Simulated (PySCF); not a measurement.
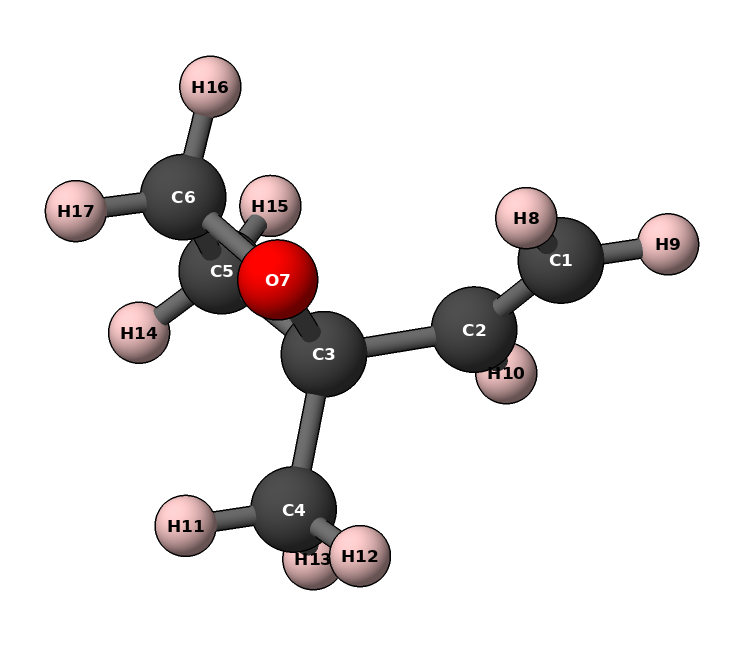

The geometry was computed by an optimisation with GFN2-xTB. No frequency run is at hand to confirm it as a minimum. Level of theory: GIAO PBE0/pcSseg-1 NMR shielding, non-relativistic, gas phase (PySCF 2.14.0). Principal shieldings σ11 ≤ σ22 ≤ σ33, span Ω = σ33 − σ11, skew κ = 3(σiso − σ22)/Ω.

Give the shielding tensors of the O atoms.

```json
{"atom": "O7", "σ11": "229.6", "σ22": "276.0", "σ33": "359.8", "σiso": "288.5", "Ω": "130.2", "κ": "0.29"}
```

Shieldings and span in ppm.

Timing: the PBE0/pcSseg-1 NMR shielding run behind this (17 atoms in its input) took 23 s on one thread of Arm Neoverse V1, with a peak memory of 0.77 GiB. The host was shared, so the time is rough.
